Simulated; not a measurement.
## Run report: K4V2Zn, geometry relaxation (part 1 of 2)

K4V2Zn (R-3m, 7 atoms in the cell), computed with DFT with r2SCAN, PAW plane waves, no spin polarisation.

The structure is a generated one, with these elements put on the sites of a known structure type; it need not be a known phase.

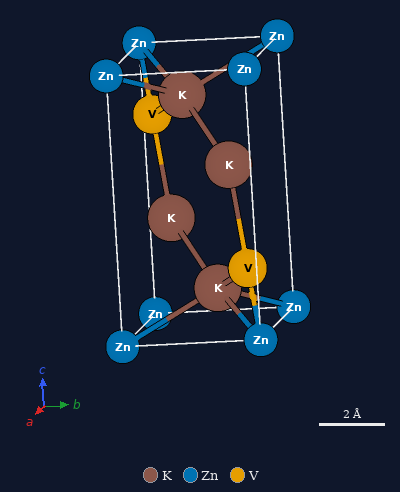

The structure as given in the input (ball-and-stick view of the cell of the calculation, seen slightly off an axis).

### Key numbers

| quantity | value |
| --- | --- |
| outcome | converged |
| space group (tolerance 0.01 Å) | R-3m (166) |
| electrons treated | 74 |
| free energy | −15319.3430 eV |
| Fermi energy | 3.358 eV |
| pressure | 0.01 GPa |
| final volume | 312.59 Å³ |
| electronic character | metal |
| largest force (length of the vector) at the end | 0.001 eV/Å |
| final cell | a = 5.971 Å, b = 5.971 Å, c = 10.694 Å, α = 73.79°, β = 73.79°, γ = 60.00° |
| hardware | 2 threads of an x86-64 CPU, shared host |
| wall time | 12 min (CPU time 18 min) |
| peak memory | 1.6 GiB |

### Notes

The program warns: the structure was made exactly symmetric. The run has no spin polarisation, so a magnetic state may lie lower.

### Input
```yaml
crystal:
  lattice:
    - [5.695262, 0.0, 0.0]
    - [2.847235, 4.932927, 0.0]
    - [2.847502, 1.644309, 8.865607]
  atoms:
    - { symbol: K, position: [0.7912, 0.7912, 0.6264] }
    - { symbol: K, position: [0.2088, 0.2088, 0.3736] }
    - { symbol: K, position: [0.61521, 0.61521, 0.15437] }
    - { symbol: K, position: [0.38479, 0.38479, 0.84563] }
    - { symbol: Zn, position: [0.0, 0.0, 0.0] }
    - { symbol: V, position: [0.91465, 0.91465, 0.25605] }
    - { symbol: V, position: [0.08535, 0.08535, 0.74395] }
  symmetry: { tolerance: 0.0003 }
kpoints:
  mp_grid: { grid: [6, 6, 6], shift: [0, 0, 0] }
magnetization:
  spin_polarized: false
scf:
  occupations: { method: fermi_dirac }
  lower_state_search: "off"
hamiltonian:
  pseudopotentials: { kind: paw }
  xc: r2scan
basis:
  ecutwfc: 500
  fft_grid_basis: typed
relax:
  max_steps: 80
  cell: { p_target: 0.0 }
output:
  forces: true
  stress: true
  eigenvalues: true
  bader: true
  populations: true
  elf: true
  write_potential: true
  volumetric_format: npy
  dos:
    e_range: [-12, 8]
    de: 0.05
    projected: { site_lists: { K: [K], V: [V], Zn: [Zn] } }
  write_density: true
checkpoint:
  read: saved_state
```

Launch command:
```bash
dft run input.yaml --threads 2 --pin off --max-ram 2560MiB --backend cpu --events-out ev --progress --plain --runs-dir out
```

### Output
```
Warning: crystal.lattice misses the space group found at crystal.symmetry.tolerance 3.0e-4 in a digit that the deck types, which is why this is a warning: making the lattice exact moves one of its numbers by a whole unit of that number's last typed decimal, or more. The operation that it misses by the most changes a squared length by the fraction 3.21e-4 (more than the tolerance: the lattice was moved, and part of the group was found only after that first move). The run uses the lattice that is a stretch of the typed one, with no rotation, onto the one that keeps every operation to a double's rounding (on a very oblique basis the stretch itself rounds by more); the deck's lattice vector that moved farthest moved by 4.57e-4 Å. To run the lattice as typed, set crystal.symmetry.tolerance under 1.60e-4, the least fraction by which an operation that the lattice misses changes a squared length (the same key also sets how far an atom may lie from its image, so lowering it can lose operations that the atoms keep only within it), or set crystal.symmetry.detect: false (a key that needs symmetry detection or time reversal refuses this as the deck is read). crystal.lattice made exact, in Å and degrees: [[5.695657749678417, 0.00022864658247090874, -9.637165114475782e-7], [2.8476308610903, 4.932698625774525, -4.81816394973887e-7], [2.847764370334409, 1.6443090907706461, 8.865606518156078]]. Pasted over the deck's crystal.lattice, beside positions in fractional coordinates, it runs the same cell (given as lengths and angles, that cell in the form's own orientation, a rigid turn of the misfit's size from the one run here, for which a checkpoint.post_process_only pass over this run's state can be refused: where this run relaxes nothing, give such a pass this deck's own crystal.lattice, as typed; behind a relaxation, as crystal.lattice, the state's own cell, identity.cell in its checkpoint.json), and a matrix so pasted ends this notice, except on a very skew basis of the lattice, where the rounding of the pasted numbers themselves can read as a misfit: the cell is then moved again, and that move is told again. The lattice as run is in this notice's lattice.as_run_ang field (Run.prep()["deck_notices"] in Python, the deck_notice line of an events file, deck_notices of dft run --dry-run=json, or deck_notices in record.json in the deck's checkpoint.write directory).
Engine: dft, x86_64-unknown-linux-gnu
Pseudopotentials: kind: paw
Pseudopotential: K, paw, valence charge 9, recommended cutoff 500 eV (meta_gga), K.paw
Pseudopotential: Zn, paw, valence charge 12, recommended cutoff 500 eV (meta_gga), Zn.paw
Pseudopotential: V, paw, valence charge 13, recommended cutoff 500 eV (meta_gga), V.paw
Functional definition: r2SCAN
  parameter k0 = 0.174
  parameter k1 = 0.065
  parameter a1 = 4.9479
  exchange = r2scan_x(k0 = k0, k1 = k1, a1 = a1)
  correlation = r2scan_c
Crystal: 7 atoms, lattice volume = 249.073 Å³
Basis set: ecut = 500 eV, 6333 PW (Γ), exchange–correlation on 180×180×288 points (64 copies of the dense FFT grid, shifted against one another)
Bands: 45, of which v1, the nominal top of the filled ones, is band 37 counted from 1 (36 counted from 0)
Symmetry: 12 space group operations
Space group: R-3m (ITA 166), of the structure as read, at distance tolerance 1.9e-3 Å
k-points: 32 of 216
Non-local potential: K, projectors of the file, l = 0: 3, l = 1: 2, l = 2: 2
Non-local potential: Zn, projectors of the file, l = 0: 2, l = 1: 2, l = 2: 3, l = 3: 1
Non-local potential: V, projectors of the file, l = 0: 3, l = 1: 2, l = 2: 3, l = 3: 1
PAW form: soft (Blöchl's): semilocal exchange-correlation on the pseudo side does not see the compensation charge
PAW frozen core: K, regenerated for the run's functional (the file was generated under x = pbe(κ = 0.804, μ = 0.2195149727645171), c = pbe(β = 0.06672455060314922))
PAW frozen core: Zn, regenerated for the run's functional (the file was generated under x = pbe(κ = 0.804, μ = 0.2195149727645171), c = pbe(β = 0.06672455060314922))
PAW frozen core: V, regenerated for the run's functional (the file was generated under x = pbe(κ = 0.804, μ = 0.2195149727645171), c = pbe(β = 0.06672455060314922))
PAW one-centre angular grid: K, 302 points (default); XC on 160 Gauss nodes
PAW one-centre angular grid: Zn, 590 points (default); XC on 261 of its mesh's 2673 points in the sphere
PAW one-centre angular grid: V, 590 points (default); XC on 160 Gauss nodes
Initial density: read from a saved state, or passed on in memory by an earlier SCF of this step, an earlier step, the calling program or the single point that the run made first
Initial wavefunctions: pseudopotential atomic-orbital guess
Functional: x = r2scan, c = r2scan; τ floored in thin density (d = 2e-4 eV/Å³)
iter 1 solved again at ethr=9.61e-6 eV; its pass at ethr=3.10e-3 eV (dr2=7.11e-3 eV) is discarded
SCF iter   1: F=-15318.498593 eV  HF=-15318.366328 eV  |F-HF|=1.32e-1  |Δ(HF+E_count)|=         —  Δρ=4.40e-3  dr2=9.53e-3  dr2_τ=1.02e-2  ethr=9.61e-6  ⟨swp⟩=2.2  Hψ=7780  notcnv=0
eigensolver tolerance schedule calibrated: the retry pair's looser diagonalisation under-reported the residual by θ = 0.25 (0.10/decade); ethr = c·dr2/N_el runs at the constant in force after the calibration composes with the one it found (an armed cap, an earlier calibration), c = 9.8e-2
preconditioner: auto → LDOS  [metal: Δε(μ)=0.012 eV  Ē_g=9.792 eV  σ=0.100 eV  W_gap=0.03  n_scr=42 (ndim 8)  ℏωp=16.6 eV  f_vac=0.018  D(μ)=16.99/eV (n_scr^D=182)  β→1.0]
SCF iter   2: F=-15318.517488 eV  HF=-15318.519627 eV  |F-HF|=2.14e-3  |Δ(HF+E_count)|=   1.53e-1  Δρ=1.08e-3  dr2=3.79e-3  dr2_τ=6.53e-5  ethr=9.61e-6  ⟨swp⟩=2.7  Hψ=3081  notcnv=0
preconditioner: auto → Kerker (q_TF=auto, 2.229 Å⁻¹)  [metal: Δε(μ)=0.018 eV  Ē_g=9.784 eV  σ=0.100 eV  W_gap=0.04  n_scr=42 (ndim 8)  ℏωp=16.6 eV  f_vac=0.005  D(μ)=16.82/eV (n_scr^D=170)  β→0.5]
SCF iter   3: F=-15318.497369 eV  HF=-15318.522292 eV  |F-HF|=2.49e-2  |Δ(HF+E_count)|=   2.66e-3  Δρ=2.84e-3  dr2=2.78e-2  dr2_τ=8.27e-4  ethr=5.01e-6  ⟨swp⟩=2.1  Hψ=2887  notcnv=0  recentre
SCF iter   4: F=-15318.520379 eV  HF=-15318.519745 eV  |F-HF|=6.34e-4  |Δ(HF+E_count)|=   2.55e-3  Δρ=3.86e-4  dr2=2.13e-4  dr2_τ=4.64e-5  ethr=5.01e-6  ⟨swp⟩=2.0  Hψ=2873  notcnv=0
SCF iter   5: F=-15318.520424 eV  HF=-15318.520496 eV  |F-HF|=7.15e-5  |Δ(HF+E_count)|=   7.51e-4  Δρ=2.76e-4  dr2=1.55e-4  dr2_τ=7.40e-6  ethr=2.82e-7  ⟨swp⟩=3.0  Hψ=3230  notcnv=0
SCF iter   6: F=-15318.520519 eV  HF=-15318.520514 eV  |F-HF|=5.20e-6  |Δ(HF+E_count)|=   1.85e-5  Δρ=8.43e-5  dr2=1.84e-5  dr2_τ=7.15e-7  ethr=2.06e-7  ⟨swp⟩=2.0  Hψ=2014  notcnv=0
SCF iter   7: F=-15318.520661 eV  HF=-15318.520662 eV  |F-HF|=7.12e-7  |Δ(HF+E_count)|=   1.48e-4  Δρ=4.97e-5  dr2=9.73e-6  dr2_τ=1.85e-7  ethr=2.44e-8  ⟨swp⟩=2.0  Hψ=1962  notcnv=0
SCF iter   8: F=-15318.520664 eV  HF=-15318.520665 eV  |F-HF|=9.83e-7  |Δ(HF+E_count)|=   2.90e-6  Δρ=3.85e-5  dr2=6.50e-6  dr2_τ=1.09e-7  ethr=1.29e-8  ⟨swp⟩=2.0  Hψ=1802  notcnv=0
SCF iter   9: F=-15318.520669 eV  HF=-15318.520667 eV  |F-HF|=1.72e-6  |Δ(HF+E_count)|=   2.41e-6  Δρ=1.46e-5  dr2=1.03e-6  dr2_τ=1.91e-8  ethr=8.61e-9  ⟨swp⟩=2.0  Hψ=1951  notcnv=0
SCF iter  10: F=-15318.520670 eV  HF=-15318.520670 eV  |F-HF|=2.10e-7  |Δ(HF+E_count)|=   2.58e-6  Δρ=7.37e-6  dr2=2.65e-7  dr2_τ=5.12e-9  ethr=1.36e-9  ⟨swp⟩=2.9  Hψ=2469  notcnv=0
SCF iter  11: F=-15318.520670 eV  HF=-15318.520670 eV  |F-HF|=9.27e-9  |Δ(HF+E_count)|=   4.23e-7  Δρ=5.76e-6  dr2=1.21e-7  dr2_τ=3.03e-9  ethr=1.32e-10  ⟨swp⟩=9.8  Hψ=9926  notcnv=0
SCF iter  12: F=-15318.520670 eV  HF=-15318.520670 eV  |F-HF|=9.86e-9  |Δ(HF+E_count)|=   1.21e-7  Δρ=2.50e-6  dr2=1.03e-8  dr2_τ=7.58e-10  ethr=1.32e-10  ⟨swp⟩=8.8  Hψ=9322  notcnv=0
SCF 1 converged in 12 iterations: F = -15318.520670 eV  dr2 = 1.03e-8
  greatest PAW one-centre occupation: 1.001 electrons in one spin orbital (limit 2), on the V atom at site 6 (counted from 0), in its partial waves of l = 1
relax step   1: F+E_penalty+E_count = -15318.52067021 eV  Δ(F+E_penalty+E_count) = +0.000e0 eV  max|allowed force component| = 9.929e-1 eV/Å  Δτ_max = 0.0000 Å  P = +3.500 GPa  Ω = 249.073 Å³  (12 SCF iters, dr2 threshold 1.00e-7 eV, accepted)
Crystal: 7 atoms, lattice volume = 266.641 Å³
Basis set: ecut = 500 eV, 6807 PW (Γ), exchange–correlation on 180×180×288 points (64 copies of the dense FFT grid, shifted against one another)
Initial density: handed on by an earlier stage of this run
Initial wavefunctions: those handed on with the density
iter 1 solved again at ethr=1.02e-3 eV; its pass at ethr=3.10e-3 eV (dr2=7.53e-1 eV) is discarded
SCF iter   1: F=-15318.326484 eV  HF=-15318.306882 eV  |F-HF|=1.96e-2  |Δ(HF+E_count)|=         —  Δρ=1.11e-2  dr2=7.72e-1  dr2_τ=4.54e0  ethr=1.02e-3  ⟨swp⟩=1.0  Hψ=6992  notcnv=0
preconditioner: auto → LDOS  [metal: Δε(μ)=0.004 eV  Ē_g=9.877 eV  σ=0.100 eV  W_gap=0.01  n_scr=42 (ndim 8)  ℏωp=16.1 eV  f_vac=0.014  D(μ)=17.74/eV (n_scr^D=182)  β→1.0]
SCF iter   2: F=-15318.840344 eV  HF=-15319.090483 eV  |F-HF|=2.50e-1  |Δ(HF+E_count)|=   7.84e-1  Δρ=1.12e-2  dr2=2.96e-1  dr2_τ=1.57e-2  ethr=1.02e-3  ⟨swp⟩=3.1  Hψ=2797  notcnv=0
SCF iter   3: F=-15319.015044 eV  HF=-15319.022792 eV  |F-HF|=7.75e-3  |Δ(HF+E_count)|=   6.77e-2  Δρ=2.45e-3  dr2=1.73e-2  dr2_τ=1.39e-3  ethr=4.01e-4  ⟨swp⟩=2.0  Hψ=2552  notcnv=0
SCF iter   4: F=-15319.018924 eV  HF=-15319.021198 eV  |F-HF|=2.27e-3  |Δ(HF+E_count)|=   1.59e-3  Δρ=1.33e-3  dr2=4.59e-3  dr2_τ=2.78e-4  ethr=2.34e-5  ⟨swp⟩=2.0  Hψ=2447  notcnv=0
SCF iter   5: F=-15319.021169 eV  HF=-15319.021490 eV  |F-HF|=3.21e-4  |Δ(HF+E_count)|=   2.92e-4  Δρ=4.94e-4  dr2=7.08e-4  dr2_τ=2.65e-5  ethr=6.20e-6  ⟨swp⟩=2.0  Hψ=2562  notcnv=0
SCF iter   6: F=-15319.021537 eV  HF=-15319.021657 eV  |F-HF|=1.20e-4  |Δ(HF+E_count)|=   1.67e-4  Δρ=3.05e-4  dr2=2.26e-4  dr2_τ=5.69e-6  ethr=9.56e-7  ⟨swp⟩=2.4  Hψ=1991  notcnv=0
SCF iter   7: F=-15319.021826 eV  HF=-15319.021826 eV  |F-HF|=9.37e-7  |Δ(HF+E_count)|=   1.70e-4  Δρ=1.31e-4  dr2=3.68e-5  dr2_τ=1.89e-6  ethr=3.06e-7  ⟨swp⟩=2.0  Hψ=1818  notcnv=0
SCF iter   8: F=-15319.021839 eV  HF=-15319.021841 eV  |F-HF|=2.11e-6  |Δ(HF+E_count)|=   1.45e-5  Δρ=5.13e-5  dr2=1.06e-5  dr2_τ=2.37e-7  ethr=4.98e-8  ⟨swp⟩=2.8  Hψ=3154  notcnv=0
SCF iter   9: F=-15319.021843 eV  HF=-15319.021845 eV  |F-HF|=1.30e-6  |Δ(HF+E_count)|=   3.78e-6  Δρ=2.32e-5  dr2=2.59e-6  dr2_τ=5.74e-8  ethr=1.43e-8  ⟨swp⟩=2.0  Hψ=1769  notcnv=0
SCF iter  10: F=-15319.021845 eV  HF=-15319.021845 eV  |F-HF|=8.72e-8  |Δ(HF+E_count)|=   2.91e-7  Δρ=7.06e-6  dr2=2.32e-7  dr2_τ=1.38e-8  ethr=9.46e-10  ⟨swp⟩=11.2  Hψ=12707  notcnv=0
SCF 2 converged in 10 iterations: F = -15319.021845 eV  dr2 = 2.32e-7
[... from here on the iterations of each SCF are left out, up to the last one ...]
relax step   2: F+E_penalty+E_count = -15319.02184496 eV  Δ(F+E_penalty+E_count) = -5.012e-1 eV  max|allowed force component| = 3.911e-1 eV/Å  Δτ_max = 0.1937 Å  P = +1.867 GPa  Ω = 266.641 Å³  energy of the carried Pulay correction = -2.257e-3 eV  (10 SCF iters, dr2 threshold 7.00e-7 eV, accepted)
Crystal: 7 atoms, lattice volume = 291.514 Å³
Basis set: ecut = 500 eV, 7349 PW (Γ), exchange–correlation on 180×180×288 points (64 copies of the dense FFT grid, shifted against one another)
preconditioner: auto → LDOS  [metal: Δε(μ)=0.001 eV  Ē_g=4.134 eV  σ=0.100 eV  W_gap=0.00  n_scr=48 (ndim 8)  ℏωp=11.1 eV  f_vac=0.036  D(μ)=18.13/eV (n_scr^D=182)  β→1.0]
SCF 3 converged in 11 iterations: F = -15319.265566 eV  dr2 = 5.85e-7
relax step   3: F+E_penalty+E_count = -15319.26556553 eV  Δ(F+E_penalty+E_count) = -2.437e-1 eV  max|allowed force component| = 5.171e-2 eV/Å  Δτ_max = 0.1952 Å  P = +0.565 GPa  Ω = 291.514 Å³  energy of the carried Pulay correction = -5.203e-3 eV  (11 SCF iters, dr2 threshold 7.00e-7 eV, accepted)
Crystal: 7 atoms, lattice volume = 305.617 Å³
Basis set: ecut = 500 eV, 7763 PW (Γ), exchange–correlation on 180×180×288 points (64 copies of the dense FFT grid, shifted against one another)
preconditioner: auto → LDOS  [metal: Δε(μ)=0.006 eV  Ē_g=3.985 eV  σ=0.100 eV  W_gap=0.02  n_scr=48 (ndim 8)  ℏωp=10.8 eV  f_vac=0.046  D(μ)=18.27/eV (n_scr^D=190)  β→1.0]
SCF 4 converged in 10 iterations: F = -15319.303710 eV  dr2 = 1.98e-7
relax step   4: F+E_penalty+E_count = -15319.30371037 eV  Δ(F+E_penalty+E_count) = -3.814e-2 eV  max|allowed force component| = 3.511e-2 eV/Å  Δτ_max = 0.0717 Å  P = +0.120 GPa  Ω = 305.617 Å³  energy of the carried Pulay correction = -6.757e-3 eV  (10 SCF iters, dr2 threshold 7.00e-7 eV, accepted)
Crystal: 7 atoms, lattice volume = 315.855 Å³
Basis set: ecut = 500 eV, 7951 PW (Γ), exchange–correlation on 180×180×288 points (64 copies of the dense FFT grid, shifted against one another)
preconditioner: auto → LDOS  [metal: Δε(μ)=0.002 eV  Ē_g=3.945 eV  σ=0.100 eV  W_gap=0.01  n_scr=48 (ndim 8)  ℏωp=10.7 eV  f_vac=0.050  D(μ)=19.82/eV (n_scr^D=220)  β→1.0]
SCF 5 converged in 13 iterations: F = -15319.326402 eV  dr2 = 3.05e-8
relax step   5: F+E_penalty+E_count = -15319.32640217 eV  Δ(F+E_penalty+E_count) = -2.269e-2 eV  max|allowed force component| = 4.961e-2 eV/Å  Δτ_max = 0.1281 Å  P = -0.061 GPa  Ω = 315.855 Å³  energy of the carried Pulay correction = -7.837e-3 eV  (13 SCF iters, dr2 threshold 2.54e-7 eV, accepted)
Crystal: 7 atoms, lattice volume = 313.977 Å³
Basis set: ecut = 500 eV, 7939 PW (Γ), exchange–correlation on 180×180×288 points (64 copies of the dense FFT grid, shifted against one another)
preconditioner: auto → LDOS  [metal: Δε(μ)=0.005 eV  Ē_g=3.915 eV  σ=0.100 eV  W_gap=0.01  n_scr=48 (ndim 8)  ℏωp=10.7 eV  f_vac=0.053  D(μ)=17.87/eV (n_scr^D=166)  β→1.0]
SCF 6 converged in 10 iterations: F = -15319.330503 eV  dr2 = 5.54e-8
relax step   6: F+E_penalty+E_count = -15319.33050341 eV  Δ(F+E_penalty+E_count) = -4.101e-3 eV  max|allowed force component| = 2.010e-2 eV/Å  Δτ_max = 0.0240 Å  P = -0.036 GPa  Ω = 313.977 Å³  energy of the carried Pulay correction = -7.642e-3 eV  (10 SCF iters, dr2 threshold 1.54e-7 eV, accepted)
Crystal: 7 atoms, lattice volume = 312.797 Å³
Basis set: ecut = 500 eV, 7933 PW (Γ), exchange–correlation on 180×180×288 points (64 copies of the dense FFT grid, shifted against one another)
preconditioner: auto → LDOS  [metal: Δε(μ)=0.004 eV  Ē_g=3.918 eV  σ=0.100 eV  W_gap=0.01  n_scr=48 (ndim 8)  ℏωp=10.7 eV  f_vac=0.053  D(μ)=17.74/eV (n_scr^D=154)  β→1.0]
SCF 7 converged in 10 iterations: F = -15319.331748 eV  dr2 = 1.55e-8
relax step   7: F+E_penalty+E_count = -15319.33174757 eV  Δ(F+E_penalty+E_count) = -1.244e-3 eV  max|allowed force component| = 5.336e-3 eV/Å  Δτ_max = 0.0188 Å  P = -0.011 GPa  Ω = 312.797 Å³  energy of the carried Pulay correction = -7.518e-3 eV  (10 SCF iters, dr2 threshold 2.53e-8 eV, accepted)
Crystal: 7 atoms, lattice volume = 312.588 Å³
preconditioner: auto → LDOS  [metal: Δε(μ)=0.006 eV  Ē_g=3.921 eV  σ=0.100 eV  W_gap=0.01  n_scr=48 (ndim 8)  ℏωp=10.7 eV  f_vac=0.054  D(μ)=17.69/eV (n_scr^D=154)  β→1.0]
SCF 8 converged in 14 iterations: F = -15319.331874 eV  dr2 = 4.22e-11
relax step   8: F+E_penalty+E_count = -15319.33187369 eV  Δ(F+E_penalty+E_count) = -1.261e-4 eV  max|allowed force component| = 9.135e-4 eV/Å  Δτ_max = 0.0081 Å  P = -0.002 GPa  Ω = 312.588 Å³  energy of the carried Pulay correction = -7.496e-3 eV  (14 SCF iters, accepted)
Basis set: ecut = 500 eV, 7939 PW (Γ), exchange–correlation on 180×180×320 points (64 copies of the dense FFT grid, shifted against one another)
Initial wavefunctions: pseudopotential atomic-orbital guess (no wavefunctions were taken with the density)
iter 1 solved again at ethr=2.09e-5 eV; its pass at ethr=3.10e-3 eV (dr2=1.54e-2 eV) is discarded
SCF iter   1: F=-15319.343083 eV  HF=-15319.340172 eV  |F-HF|=2.91e-3  |Δ(HF+E_count)|=         —  Δρ=4.31e-4  dr2=6.18e-5  dr2_τ=2.43e-4  ethr=2.09e-5  ⟨swp⟩=2.5  Hψ=7614  notcnv=0
eigensolver tolerance schedule: the retry pair's looser diagonalisation over-reported the residual by 248.70 of it (diagonalisation noise at an unbounded share of the residual, at the tolerance the schedule requests for it); recorded, not acted on — ethr = c·dr2/N_el stays at c = 1.0e-1
preconditioner: auto → LDOS  [metal: Δε(μ)=0.006 eV  Ē_g=3.919 eV  σ=0.100 eV  W_gap=0.01  n_scr=48 (ndim 8)  ℏωp=10.7 eV  f_vac=0.054  D(μ)=17.68/eV (n_scr^D=154)  β→1.0]
SCF iter   2: F=-15319.342609 eV  HF=-15319.343269 eV  |F-HF|=6.60e-4  |Δ(HF+E_count)|=   3.10e-3  Δρ=3.98e-4  dr2=6.54e-4  dr2_τ=1.41e-5  ethr=8.36e-8  ⟨swp⟩=2.7  Hψ=3007  notcnv=0
SCF iter   3: F=-15319.343122 eV  HF=-15319.343207 eV  |F-HF|=8.49e-5  |Δ(HF+E_count)|=   6.15e-5  Δρ=1.54e-4  dr2=7.80e-5  dr2_τ=3.57e-7  ethr=8.36e-8  ⟨swp⟩=2.0  Hψ=2863  notcnv=0
SCF iter   4: F=-15319.343129 eV  HF=-15319.343214 eV  |F-HF|=8.44e-5  |Δ(HF+E_count)|=   6.57e-6  Δρ=1.61e-4  dr2=5.72e-5  dr2_τ=3.56e-7  ethr=8.36e-8  ⟨swp⟩=2.0  Hψ=1930  notcnv=0
SCF iter   5: F=-15319.343198 eV  HF=-15319.343203 eV  |F-HF|=5.14e-6  |Δ(HF+E_count)|=   1.09e-5  Δρ=3.15e-5  dr2=6.60e-6  dr2_τ=1.02e-7  ethr=7.73e-8  ⟨swp⟩=2.0  Hψ=1760  notcnv=0
SCF iter   6: F=-15319.342971 eV  HF=-15319.342970 eV  |F-HF|=3.47e-8  |Δ(HF+E_count)|=   2.32e-4  Δρ=6.75e-6  dr2=1.10e-7  dr2_τ=6.80e-9  ethr=8.92e-9  ⟨swp⟩=2.0  Hψ=1645  notcnv=0
SCF iter   7: F=-15319.342971 eV  HF=-15319.342971 eV  |F-HF|=3.14e-8  |Δ(HF+E_count)|=   8.97e-8  Δρ=6.80e-6  dr2=7.28e-8  dr2_τ=5.17e-9  ethr=1.49e-10  ⟨swp⟩=2.0  Hψ=1896  notcnv=0
SCF iter   8: F=-15319.342971 eV  HF=-15319.342971 eV  |F-HF|=5.15e-9  |Δ(HF+E_count)|=   3.38e-9  Δρ=1.73e-6  dr2=5.05e-9  dr2_τ=4.82e-10  ethr=9.83e-11  ⟨swp⟩=2.0  Hψ=1699  notcnv=0
SCF iter   9: F=-15319.342971 eV  HF=-15319.342971 eV  |F-HF|=8.97e-10  |Δ(HF+E_count)|=   9.35e-9  Δρ=1.04e-6  dr2=1.21e-9  dr2_τ=1.21e-10  ethr=6.83e-12  ⟨swp⟩=2.0  Hψ=2606  notcnv=0
SCF iter  10: F=-15319.342971 eV  HF=-15319.342971 eV  |F-HF|=6.00e-11  |Δ(HF+E_count)|=   2.33e-9  Δρ=6.17e-7  dr2=6.45e-10  dr2_τ=4.04e-11  ethr=1.63e-12  ⟨swp⟩=2.0  Hψ=2794  notcnv=0
SCF iter  11: F=-15319.342971 eV  HF=-15319.342971 eV  |F-HF|=1.36e-10  |Δ(HF+E_count)|=  8.79e-10  Δρ=2.91e-7  dr2=2.66e-10  dr2_τ=1.64e-11  ethr=1.00e-12  ⟨swp⟩=2.2  Hψ=2834  notcnv=0
SCF iter  12: F=-15319.342971 eV  HF=-15319.342971 eV  |F-HF|=1.46e-11  |Δ(HF+E_count)|=  8.00e-11  Δρ=9.32e-8  dr2=3.54e-11  dr2_τ=1.31e-12  ethr=1.00e-12  ⟨swp⟩=4.2  Hψ=8009  notcnv=0
SCF 9 converged in 12 iterations: F = -15319.342971 eV  dr2 = 3.54e-11
relax step   9: F+E_penalty+E_count = -15319.34297060 eV  Δ(F+E_penalty+E_count) = -1.110e-2 eV  max|allowed force component| = 1.388e-3 eV/Å  Δτ_max = 0.0000 Å  P = +0.008 GPa  Ω = 312.588 Å³  stress off target by 9.44e-3 GPa  SCF on the basis re-selected at this cell (its energy is not comparable with the rows above)  (12 SCF iters)
```
